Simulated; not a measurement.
# GaGe: one candidate structure, part 3 of 3

Where does GaGe go from the start given, GeS type (Pnma, No. 62)?

DFT PBE, scalar-relativistic, plane waves, PAW.

### 5 Full relaxation

File input.yaml:

```yaml
crystal:
  lattice:
    - [10.3934009354, 0.0, 0.0]
    - [0.0, 3.7129695021, 0.0]
    - [0.0, 0.0, 4.0940292706]
  atoms:
    - { symbol: Ga, position: [0.1358399916, 0.25, 0.0649577129] }
    - { symbol: Ga, position: [0.8641600084, 0.75, 0.9350422871] }
    - { symbol: Ga, position: [0.3641600084, 0.75, 0.5649577129] }
    - { symbol: Ga, position: [0.6358399916, 0.25, 0.4350422871] }
    - { symbol: Ge, position: [0.9009603195, 0.25, 0.4165419277] }
    - { symbol: Ge, position: [0.0990396805, 0.75, 0.5834580723] }
    - { symbol: Ge, position: [0.5990396805, 0.75, 0.9165419277] }
    - { symbol: Ge, position: [0.4009603195, 0.25, 0.0834580723] }
basis:
  ecutwfc: 420
kpoints:
  mp_grid: { grid: [4, 10, 10] }
hamiltonian:
  xc: pbe
scf:
  occupations: { method: gaussian, width: 0.1 }
output:
  forces: true
  stress: true
  eigenvalues: true
  write_density: true
  write_potential: true
  elf: true
  volumetric_format: npy
relax:
  adjacent_minimum: "off"
  f_tol: 0.01
  max_steps: 80
  cell: { stress_tol: 0.05 }
```

Command:

```sh
$ dft run input.yaml --threads 1 --pin off --max-ram 2560MiB --backend cpu --events-out ev --progress --plain --runs-dir out
```

Standard output:

```text
Warning: RAYON_NUM_THREADS=1 ignored (pool sized by the plan → 1); use --threads N
Engine: dft, aarch64-unknown-linux-gnu
Pseudopotentials: kind: paw
Pseudopotential: Ga, paw, valence charge 13, recommended cutoff 420 eV (normal), Ga.paw
Pseudopotential: Ge, paw, valence charge 14, recommended cutoff 420 eV (normal), Ge.paw
Functional definition: PBE
  parameter kappa = 0.804
  parameter beta = 0.06672455060314922
  exchange = pbe_x(kappa = kappa, mu = beta*pi^2/3)
  correlation = pbe_c(beta = beta)
Crystal: 8 atoms, lattice volume = 157.990 Å³
Basis set: ecut = 420 eV, 3063 PW (Γ), exchange–correlation on 144×50×60 points (8 copies of the dense FFT grid, shifted against one another)
Bands: 65, of which v1, the nominal top of the filled ones, is band 54 counted from 1 (53 counted from 0)
Symmetry: 8 space group operations
Space group: Pnma (ITA 62), of the structure as read, at distance tolerance 5.4e-5 Å
k-points: 108 of 400
Non-local potential: Ga, projectors of the file, l = 0: 2, l = 1: 2, l = 2: 3, l = 3: 1
Non-local potential: Ge, projectors of the file, l = 0: 2, l = 1: 2, l = 2: 3, l = 3: 1
PAW form: soft (Blöchl's): semilocal exchange-correlation on the pseudo side does not see the compensation charge
PAW one-centre angular grid: Ga, 590 points (default); XC on 64 Gauss nodes
PAW one-centre angular grid: Ge, 590 points (default); XC on 64 Gauss nodes
Initial density: superposition of atomic densities (neutral atoms: chi_scale 0, normalization atom), corrected by the library's trained network
Initial wavefunctions: pseudopotential atomic-orbital guess
Functional: x = pbe(κ = 0.804, μ = 0.2195149727645171), c = pbe(β = 0.06672455060314922)
SCF iter   1: F=—  HF=-32310.771884 eV  |F-HF|=—  |Δ(HF+E_count)|=         —  Δρ=1.64e-3  dr2=3.59e-3  ethr=1.77e-3  ⟨swp⟩=6.0  Hψ=24635  notcnv=0  defer=11
preconditioner: auto → Kerker (q_TF=auto, 2.561 Å⁻¹)  [metal: Δε(μ)=0.013 eV  Ē_g=18.933 eV  σ=0.100 eV  W_gap=0.07  n_scr=48 (ndim 8)  ℏωp=30.7 eV  f_vac=0.000  D(μ)=4.27/eV (n_scr^D=26)]
SCF iter   2: F=—  HF=-32310.768639 eV  |F-HF|=—  |Δ(HF+E_count)|=   3.25e-3  Δρ=9.31e-4  dr2=1.53e-3  ethr=3.32e-6  ⟨swp⟩=2.0  Hψ=12436  notcnv=0  defer=21
SCF iter   3: F=—  HF=-32310.768522 eV  |F-HF|=—  |Δ(HF+E_count)|=   1.16e-4  Δρ=4.95e-4  dr2=3.92e-4  ethr=1.42e-6  ⟨swp⟩=2.7  Hψ=12128  notcnv=0  defer=21
SCF iter   4: F=—  HF=-32310.768513 eV  |F-HF|=—  |Δ(HF+E_count)|=   9.12e-6  Δρ=1.68e-4  dr2=3.75e-5  ethr=3.63e-7  ⟨swp⟩=3.0  Hψ=12674  notcnv=0  defer=21
SCF iter   5: F=—  HF=-32310.768519 eV  |F-HF|=—  |Δ(HF+E_count)|=   5.60e-6  Δρ=8.27e-5  dr2=6.42e-6  ethr=3.47e-8  ⟨swp⟩=2.0  Hψ=12390  notcnv=0  defer=21
SCF iter   6: F=—  HF=-32310.768517 eV  |F-HF|=—  |Δ(HF+E_count)|=   2.19e-6  Δρ=3.44e-5  dr2=1.28e-6  ethr=5.94e-9  ⟨swp⟩=2.0  Hψ=10062  notcnv=0  defer=21
SCF iter   7: F=—  HF=-32310.768517 eV  |F-HF|=—  |Δ(HF+E_count)|=   6.37e-7  Δρ=9.29e-6  dr2=1.15e-7  ethr=1.19e-9  ⟨swp⟩=2.2  Hψ=8843  notcnv=0  defer=21
SCF iter   8: F=-32310.768517 eV  HF=-32310.768517 eV  |F-HF|=1.42e-8  |Δ(HF+E_count)|=   3.45e-8  Δρ=3.41e-6  dr2=9.72e-9  ethr=9.26e-11  ⟨swp⟩=12.1  Hψ=47262  notcnv=0
SCF 1 converged in 8 iterations: F = -32310.768517 eV  dr2 = 9.72e-9
relax step   1: F+E_penalty+E_count = -32310.76851732 eV  Δ(F+E_penalty+E_count) = +0.000e0 eV  max|allowed force component| = 1.032e-1 eV/Å  Δτ_max = 0.0000 Å  P = +0.249 GPa  Ω = 157.990 Å³  (8 SCF iters, dr2 threshold 1.00e-7 eV, accepted)
[... from here on, the SCF cycles and remarks between the steps are left out ...]
relax step   2: F+E_penalty+E_count = -32310.78038875 eV  Δ(F+E_penalty+E_count) = -1.187e-2 eV  max|allowed force component| = 2.945e-2 eV/Å  Δτ_max = 0.0290 Å  P = -0.046 GPa  Ω = 158.549 Å³  energy of the carried Pulay correction = -1.429e-4 eV  (6 SCF iters, dr2 threshold 7.23e-7 eV, accepted)
relax step   3: F+E_penalty+E_count = -32310.78173341 eV  Δ(F+E_penalty+E_count) = -1.345e-3 eV  max|allowed force component| = 1.013e-2 eV/Å  Δτ_max = 0.0075 Å  P = +0.026 GPa  Ω = 158.408 Å³  energy of the carried Pulay correction = -1.068e-4 eV  (6 SCF iters, dr2 threshold 7.93e-8 eV, accepted)
relax step   4: F+E_penalty+E_count = -32310.78250873 eV  Δ(F+E_penalty+E_count) = -7.753e-4 eV  max|allowed force component| = 9.640e-3 eV/Å  Δτ_max = 0.0107 Å  P = -0.022 GPa  Ω = 158.492 Å³  energy of the carried Pulay correction = -1.281e-4 eV  (7 SCF iters, dr2 threshold 4.51e-8 eV, accepted)
relax step   5: F+E_penalty+E_count = -32310.76014784 eV  Δ(F+E_penalty+E_count) = +2.236e-2 eV  max|allowed force component| = 1.083e-1 eV/Å  Δτ_max = 0.1812 Å  P = -0.091 GPa  Ω = 158.387 Å³  energy of the carried Pulay correction = -1.015e-4 eV  (9 SCF iters, dr2 threshold 6.52e-8 eV, rejected (line search))
relax step   6: F+E_penalty+E_count = -32310.78645666 eV  Δ(F+E_penalty+E_count) = -3.948e-3 eV  max|allowed force component| = 3.196e-2 eV/Å  Δτ_max = 0.0650 Å  P = -0.145 GPa  Ω = 158.553 Å³  energy of the carried Pulay correction = -1.437e-4 eV  (11 SCF iters, accepted)
relax step   7: F+E_penalty+E_count = -32310.78620374 eV  Δ(F+E_penalty+E_count) = +2.529e-4 eV  max|allowed force component| = 1.505e-2 eV/Å  Δτ_max = 0.0327 Å  P = +0.129 GPa  Ω = 157.720 Å³  energy of the carried Pulay correction = +6.916e-5 eV  (7 SCF iters, dr2 threshold 2.15e-7 eV, rejected (line search))
relax step   8: F+E_penalty+E_count = -32310.78898732 eV  Δ(F+E_penalty+E_count) = -2.531e-3 eV  max|allowed force component| = 1.835e-2 eV/Å  Δτ_max = 0.0184 Å  P = +0.053 GPa  Ω = 157.808 Å³  energy of the carried Pulay correction = +4.673e-5 eV  (10 SCF iters, accepted)
relax step   9: F+E_penalty+E_count = -32310.78917063 eV  Δ(F+E_penalty+E_count) = -1.833e-4 eV  max|allowed force component| = 2.693e-2 eV/Å  Δτ_max = 0.0239 Å  P = -0.279 GPa  Ω = 158.534 Å³  energy of the carried Pulay correction = -1.390e-4 eV  (8 SCF iters, dr2 threshold 2.66e-8 eV, accepted)
relax step  10: F+E_penalty+E_count = -32310.79042554 eV  Δ(F+E_penalty+E_count) = -1.255e-3 eV  max|allowed force component| = 1.067e-2 eV/Å  Δτ_max = 0.0118 Å  P = +0.023 GPa  Ω = 157.690 Å³  energy of the carried Pulay correction = +7.696e-5 eV  (6 SCF iters, dr2 threshold 3.98e-7 eV, accepted)
relax step  11: F+E_penalty+E_count = -32310.79043176 eV  Δ(F+E_penalty+E_count) = -6.221e-6 eV  max|allowed force component| = 9.505e-3 eV/Å  Δτ_max = 0.0228 Å  P = +0.116 GPa  Ω = 157.217 Å³  energy of the carried Pulay correction = +1.983e-4 eV  (7 SCF iters, dr2 threshold 6.37e-8 eV, rejected (line search))
relax step  12: F+E_penalty+E_count = -32310.79084924 eV  Δ(F+E_penalty+E_count) = -4.237e-4 eV  max|allowed force component| = 2.283e-3 eV/Å  Δτ_max = 0.0114 Å  P = -0.009 GPa  Ω = 157.682 Å³  energy of the carried Pulay correction = +7.903e-5 eV  (9 SCF iters, accepted)
relax step  13: F+E_penalty+E_count = -32310.79078678 eV  Δ(F+E_penalty+E_count) = +6.246e-5 eV  max|allowed force component| = 2.391e-3 eV/Å  Δτ_max = 0.0000 Å  P = -0.008 GPa  Ω = 157.682 Å³  stress off target by 1.77e-2 GPa  SCF on the basis re-selected at this cell (its energy is not comparable with the rows above)  (8 SCF iters)
basis re-selected at this cell: Δ(F+E_penalty+E_count) = +6.246e-5 eV, ΔP = +0.001 GPa vs the last step (what re-selecting the basis moved, of the pressure what is left beyond the Pulay correction that the steps carried, after the strain that the cell walked since its last selection, with what the two solves' SCF thresholds leave and, on support functions, any second-order correction that the steps lacked; it is no measure of the basis error at this ecutwfc). The dense FFT grid was sized anew with the basis: this SCF ran on 72×25×27 points, the steps before it on 72×25×30, so part of this shift can come from that change (see relax.cell in the input reference). This SCF's stress stands 1.77e-2 GPa from its target on what of the cell is left free (relax.cell.stress_tol is 5.00e-2 GPa) and its largest allowed force component is 2.39e-3 eV/Å (relax.f_tol is 1.00e-2 eV/Å): within both
SCF converged after 8 iterations
Free energy (F): -32310.790787 eV
Harris-Foulkes:  -32310.790787 eV  (|F-HF|=7.28e-12)
Internal energy: -32310.775362 eV  (E = F + TS)
E sigma→0 (E₀):  -32310.783074 eV
Entropy (-TS):   -0.015425 eV (-1.928 meV/atom)
Fermi energy:    9.645703 eV
--- Per-component energies (eV) ---
  E_band       = -667.724917
  E_kinetic    = 899.558868
  E_local      = -16220.786456  (includes V_loc(G=0)·N_el)
  E_nonlocal   = 3354.178814
  E_hartree    = 7323.488151
  E_xc         = -578.688190
  E_vxc        = -489.272916  (∫ρ·V_xc dr)
  E_paw        = -16013.033025  (= ΣΔE_a)
  E_vpaw       = -2858.380335  (= ΣTr[D̂ρ^β])
  E_aug_tail   = 0.000783  (compensation charges beyond the density's cutoff)
  E_ewald      = -11075.494308
  E_smearing   = -0.015425  (= −TS)
  E_closure    = -0.000000  (closes the sum)
  Σ components = -32310.790787   (vs F -32310.790787, Δ=0.00e0)
--- Forces (eV/Å), atoms counted from 1 ---
  atom   1  Ga    -0.00239133     0.00000000     0.00201952
  atom   2  Ga     0.00239133    -0.00000000    -0.00201952
  atom   3  Ga     0.00239133    -0.00000000     0.00201952
  atom   4  Ga    -0.00239133     0.00000000    -0.00201952
  atom   5  Ge    -0.00004872    -0.00000000     0.00179070
  atom   6  Ge     0.00004872     0.00000000    -0.00179070
  atom   7  Ge     0.00004872     0.00000000     0.00179070
  atom   8  Ge    -0.00004872     0.00000000    -0.00179070
  max |Σ_I F_I| component: 8.67e-19 eV/Å
--- Stress (GPa, compression-positive) ---
        0.002950      -0.000000      -0.000000
       -0.000000      -0.010407       0.000000
       -0.000000       0.000000      -0.017720
  P = ⅓ Tr σ = -0.0084 GPa (-0.084 kbar)
--- Band table (eV; the first three rows and the last of 108) ---
  k-point 0: bands = ["-14.9379", "-14.9364", "-14.9224", "-14.9215", "-14.8948", "-14.8935", "-14.8927", "-14.8906", "-14.8881", "-14.8876", "-14.8793", "-14.8791", "-14.8730", "-14.8727", "-14.8672", "-14.8654", "-14.8563", "-14.8549", "-14.8501", "-14.8484", "-5.2437", "-5.2249", "-5.1781", "-5.1673", "-5.1652", "-5.1635", "-5.1604", "-5.1565", "-5.1524", "-5.1510", "-5.1493", "-5.1452", "-5.1400", "-5.1376", "-5.1365", "-5.1298", "-5.1296", "-5.1205", "-5.1151", "-5.1071", "-2.3589", "-1.4747", "-0.5061", "2.0310", "4.4009", "6.5896", "6.9426", "7.2243", "7.9145", "8.2248", "8.3911", "8.4136", "9.2657", "9.4922", "9.9315", "10.2622", "10.8240", "11.1329", "11.9214", "12.0924", "13.1136", "14.0530", "14.5101", "15.2994", "15.9566"]
[... 3 lines left out ...]
--- Relaxed structure (12 steps of the walk, 9 accepted, 1 SCFs on fresh bases) ---
  F+E_penalty+E_count = -32310.79078678 eV   max|allowed force component| = 2.391e-3 eV/Å   (the final SCF, on the basis selected at the relaxed cell)
  cell:  # Å, volume = 157.6816 Å³
    - [10.62824603949082, 0.0, 0.0]
    - [0.0, 3.6824303635135047, 0.0]
    - [0.0, 0.0, 4.028885918432965]
  atoms:
    - { symbol: Ga, position: [0.1407872682370138, 0.25, 0.084520373143746] }
    - { symbol: Ga, position: [0.8592127317629858, 0.75, 0.915479626856254] }
    - { symbol: Ga, position: [0.3592127317629862, 0.75, 0.584520373143746] }
    - { symbol: Ga, position: [0.6407872682370137, 0.25, 0.41547962685625406] }
    - { symbol: Ge, position: [0.9010248131033518, 0.25, 0.4081437180234659] }
    - { symbol: Ge, position: [0.09897518689664798, 0.75, 0.5918562819765343] }
    - { symbol: Ge, position: [0.598975186896648, 0.75, 0.9081437180234657] }
    - { symbol: Ge, position: [0.4010248131033519, 0.25, 0.09185628197653413] }
```

Run time: 19 min. Hardware: 1 thread of Arm Neoverse V2, shared host; peak memory 0.97 GiB.

Relaxation path:

```
step  E - E(step 1) (eV/cell)  largest force component (eV/Å)  pressure (GPa)  volume (Å³)
   1                   0.0000                          0.1032            0.25       157.99
   2                  -0.0119                          0.0295           -0.05       158.55
   3                  -0.0132                          0.0101            0.03       158.41
   4                  -0.0140                          0.0096           -0.02       158.49
   5                   0.0084                          0.1083           -0.09       158.39
   6                  -0.0179                          0.0320           -0.14       158.55
   7                  -0.0177                          0.0150            0.13       157.72
   8                  -0.0205                          0.0184            0.05       157.81
   9                  -0.0207                          0.0269           -0.28       158.53
  10                  -0.0219                          0.0107            0.02       157.69
  11                  -0.0219                          0.0095            0.12       157.22
  12                  -0.0223                          0.0023           -0.01       157.68
  13                  -0.0223                          0.0024           -0.01       157.68
```

Step 1 is the start. Step 13 repeats the geometry before it on a plane-wave basis chosen anew for that cell, so its energy need not be comparable with the rows above. Steps 5, 7, 11 were tried and not accepted.

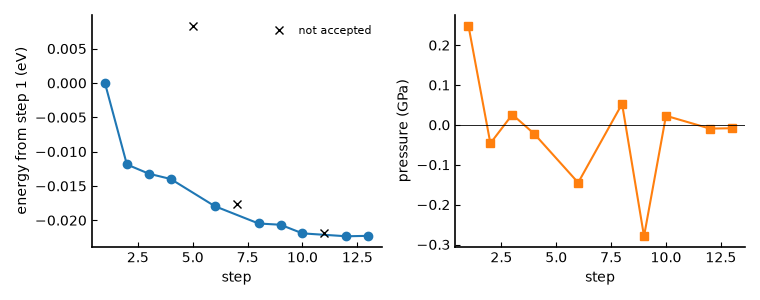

Energy and pressure along the relaxation.

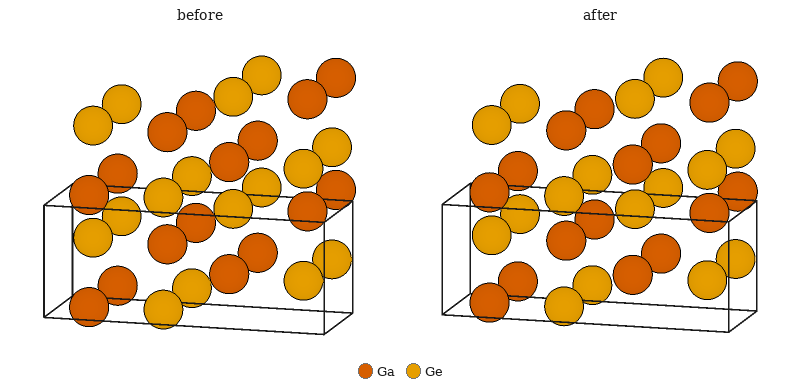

The structure before (left) and after (right) the relaxation, drawn at the same scale.

|  | before | after | change |
| --- | --- | --- | --- |
| a (Å) | 10.393 | 10.628 | +2.3 % |
| b (Å) | 3.713 | 3.682 | -0.8 % |
| c (Å) | 4.094 | 4.029 | -1.6 % |
| volume (Å³/atom) | 19.75 | 19.71 | -0.2 % |
| shortest distance (Å) | 2.735 | 2.744 | +0.3 % |
| space group (0.01 Å) | Pnma | Pnma | same |

The run keeps the 8 symmetry operations of the start, so it could not have lowered the symmetry.

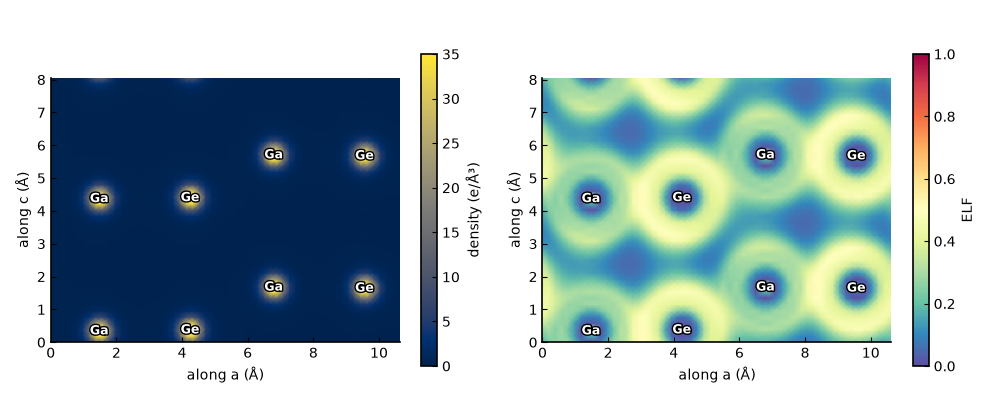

Density (left) and ELF (right) in a lattice plane of the grid's cell (edges 10.63 and 4.03 Å, at 0.250 of the third edge), which holds Ga and Ge. Only atoms in the plane are labelled; the density scale stops at 35.01 e/Å³. Both are smooth fields of the valence electrons: close to the nuclei they are not physical.

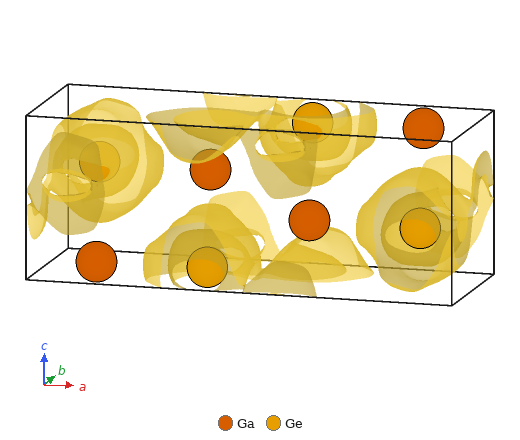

Surface of ELF = 0.43, drawn in one cell.

Maxima of ELF outside the ion cores: 0.55 on the Ge–Ga line, 1.3 Å from Ge; 0.49 beside Ge, off the lines to its neighbours, 1.3 Å from Ge; 0.45 on the Ge–Ge line, 1.2 Å from Ge.

### 6 A run with other settings

File input.yaml:

```yaml
crystal:
  lattice:
    - [10.6282460395, 0.0, 0.0]
    - [0.0, 3.6824303635, 0.0]
    - [0.0, 0.0, 4.0288859184]
  atoms:
    - { symbol: Ga, position: [0.1407872682, 0.25, 0.0845203731] }
    - { symbol: Ga, position: [0.8592127318, 0.75, 0.9154796269] }
    - { symbol: Ga, position: [0.3592127318, 0.75, 0.5845203731] }
    - { symbol: Ga, position: [0.6407872682, 0.25, 0.4154796269] }
    - { symbol: Ge, position: [0.9010248131, 0.25, 0.408143718] }
    - { symbol: Ge, position: [0.0989751869, 0.75, 0.591856282] }
    - { symbol: Ge, position: [0.5989751869, 0.75, 0.908143718] }
    - { symbol: Ge, position: [0.4010248131, 0.25, 0.091856282] }
basis:
  ecutwfc: 420
kpoints:
  mp_grid: { grid: [4, 10, 10] }
hamiltonian:
  xc: pbe
scf:
  occupations: { method: gaussian, width: 0.1 }
  max_iter: 75
output:
  forces: true
  eigenvalues: true
  stress: true
total_charge: -4
```

Command:

```sh
$ dft run input.yaml --threads 1 --pin off --max-ram 2560MiB --backend cpu --events-out ev --progress --plain --runs-dir out
```

Standard output (excerpt; [...] marks lines left out):

```text
Warning: RAYON_NUM_THREADS=1 ignored (pool sized by the plan → 1); use --threads N
[...]
Pseudopotentials: kind: paw
Pseudopotential: Ga, paw, valence charge 13, recommended cutoff 420 eV (normal), Ga.paw
Pseudopotential: Ge, paw, valence charge 14, recommended cutoff 420 eV (normal), Ge.paw
Functional definition: PBE
[...]
Crystal: 8 atoms, lattice volume = 157.682 Å³
[...]
  atom   5  Ge    -0.32725123    -0.00000000    -0.25174324
  atom   6  Ge     0.32725123     0.00000000     0.25174324
  atom   7  Ge     0.32725123     0.00000000    -0.25174324
  atom   8  Ge    -0.32725123     0.00000000     0.25174324
[...]
--- Stress (GPa, compression-positive) ---
       -5.895757       0.000000       0.000000
        0.000000      -5.089832       0.000000
        0.000000       0.000000      -7.748672
  P = ⅓ Tr σ = -6.2448 GPa (-62.448 kbar)
--- Band table (eV; the first three rows and the last of 108) ---
[...]
```

Run time: 93 s. Hardware: 1 thread of Arm Neoverse V2, shared host; peak memory 0.94 GiB.

### 7 Checking the result

The run converged and reported no error. That alone doesn't make the input a sound one.

Look at the input: total_charge is -4. The typed charge changes the electron count, so this is no longer the system that was meant.

To undo it: delete total_charge (the default then holds).

| run | ending | energy change | pressure (GPa) | gap (eV) | force (eV/Å) | cycles | time |
| --- | --- | --- | --- | --- | --- | --- | --- |
| step 5 | converged | - | 0.0 | 0.00 | 0.00 | - | 19 min |
| altered | converged | not comparable | -6.2 | 0.00 | 0.41 | 10 | 93 s |

After a change of charge the difference of the totals has no physical meaning; the pressure goes from 0.0 to -6.2 GPa and the largest force goes from 0.00 to 0.41 eV/Å. A charged periodic cell is neutralised by a uniform background, so its energy and pressure also depend on the cell's size.

### 8 Results

This closing draws on all 3 parts. Changes of volume or cell count from the first structure of part 1.

Formation energies count from the elements, computed with the same settings in runs not shown here.

```
                          quantity                                                                       value
                              cell  a = 10.628 Å, b = 3.682 Å, c = 4.029 Å, α = 90.00°, β = 90.00°, γ = 90.00°
                       space group                                                               Pnma (No. 62)
                            volume                                                               19.71 Å³/atom
                   gap on the mesh                                                                none (metal)
formation energy from the elements                                                              +0.153 eV/atom
```

What this shows: The space group stayed Pnma, and from the first guess the volume went from 24.84 to 19.71 Å³/atom. The formation energy of +0.15 eV/atom is positive, so the elements lie lower than this structure; another structure of the compound can lie lower.
